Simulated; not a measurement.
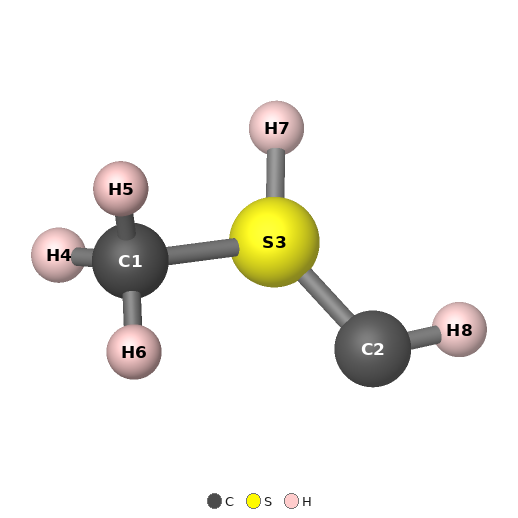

Charge +1, singlet. The geometry was computed by an optimisation with PBE0-D4/def2-TZVP. No frequency run is at hand to confirm it as a minimum.

List the bonds and their lengths.

| bond | length (Å) |
| --- | --- |
| C1–S3 | 1.771 |
| C1–H4 | 1.091 |
| C1–H5 | 1.091 |
| C1–H6 | 1.091 |
| C2–S3 | 1.583 |
| C2–H8 | 1.096 |
| S3–H7 | 1.375 |

Timing: the PBE0-D4/def2-TZVP run behind this (8 atoms in its input) took 19 s (wall time) on 2 threads of Arm Neoverse V2. The host was shared with other jobs. The program was a development build.
